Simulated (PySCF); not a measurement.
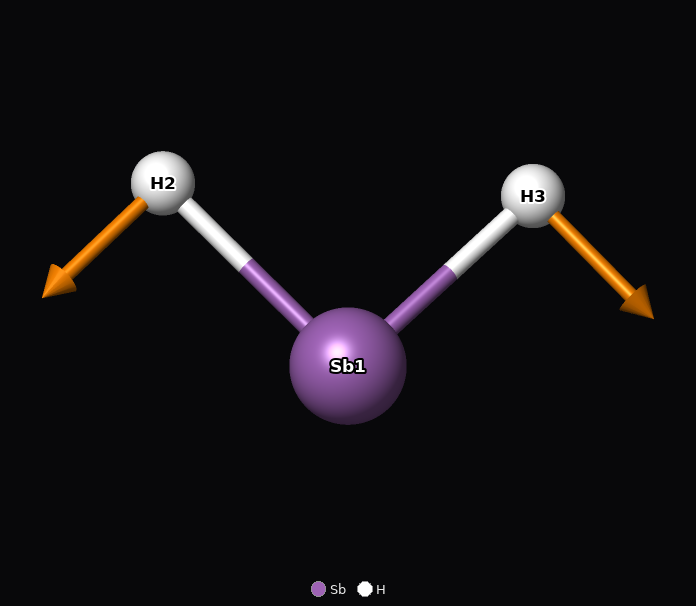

The arrows show one normal mode. State: neutral, doublet. Harmonic vibrations computed with UKS-based PBE0, Sb def2-TZVP with ECP28, H def2-TZVP; scalar-relativistic core potentials; density fitting (PySCF 2.14.0) at a stationary point of the same level.

Describe the motion.

Mostly H–Sb–H bending.

At what wavenumber does it lie?

845 cm⁻¹, symmetry a1 in C2v, infrared intensity 33 km/mol; it is mode 1 of 3 counted from the lowest.

The PySCF run behind this (3 atoms in its input) took 14 s on 2 threads of AMD EPYC 7R43 (Zen 3). The host was shared with other jobs.
